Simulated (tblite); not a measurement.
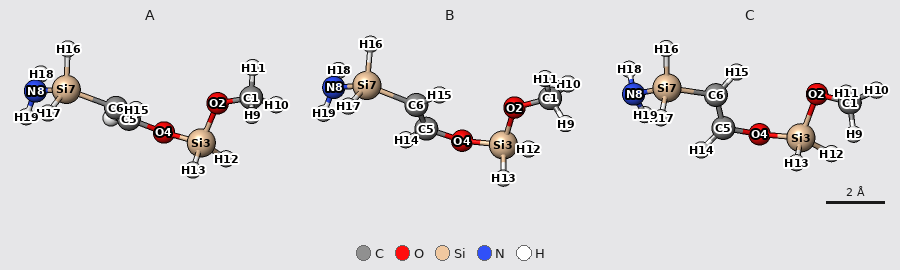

3 geometries from one relaxation of C3H11NO2Si2, in shuffled order. A ball-and-stick model, seen from a free direction.

Method: GFN2-xTB geometry optimisation, gas phase (tblite 0.8.0). 

Put them in the order of the run, from the start to the converged end.

Answer. C, B, A. They are steps 0, 63, 184, at +1.174 eV, +0.070 eV relative to the last. The largest move after the best rigid fit is that of H15, 1.74 Å. By element the largest moves are H 1.74 Å, C 0.60 Å, O 0.32 Å, Si 0.18 Å, N 0.13 Å. Among the contacts that change: O2–Si3 1.737 → 1.622 Å, Si3–O4 1.701 → 1.616 Å, Si7–N8 1.797 → 1.726 Å, N8–H19 1.052 → 1.007 Å. Bond angles that change, for instance: C1–O2–Si3 105.4° → 128.1°, O4–C5–H14 121.8° → 111.0°, Si7–N8–H19 108.5° → 118.6°. Groups turn about C6–Si7 by about 65°, O4–C5 by about 65°, C1–O2 by about 55°. The energy falls by 1.174 eV in 184 geometry steps. Cost: 2.6 s on 1 thread of Arm Neoverse N1, with other jobs on the host.
